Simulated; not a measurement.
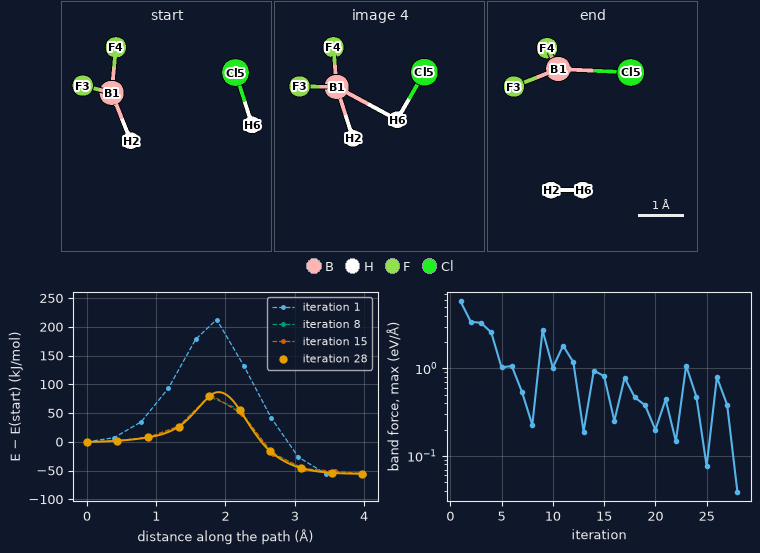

A nudged-elastic-band calculation for BH2ClF2, made up at the start of BHF2 and HCl. Images are numbered from 0 (start) to 9 (end). The plot follows the band through its iterations. The picture is a ball-and-stick view, seen at a tilt.

Computed with RKS PBE0/def2-SVP. Run with 8 movable images; no climbing image; force threshold 0.05 eV/Å; iteration limit 60; starting path through a guess of the saddle point.

How did the profile develop, and is the result final?

Answer. The run is converged, with reservations. The band converged in 28 iterations. The largest component of the band force went from 5.8 to 0.039 eV/Å. No image climbed, so unless symmetry puts the highest image on the saddle point, the true maximum along this path can be higher. The first iteration put the highest image at 212.8 kJ/mol. The energy climbs by 78.9 kJ/mol to image 4 and then falls by 134.4 kJ/mol, so the end point sits at −55.5 kJ/mol.

Limits of the set-up: the start holds two separate molecules, 3.0 Å apart at their closest, whose relative position is a soft coordinate and is computed without a dispersion correction.

The run took 3.8 min on 2 threads of AMD EPYC 7R43 64-Core Processor (Zen 3), with other jobs on the host, peak memory 0.14 GiB.
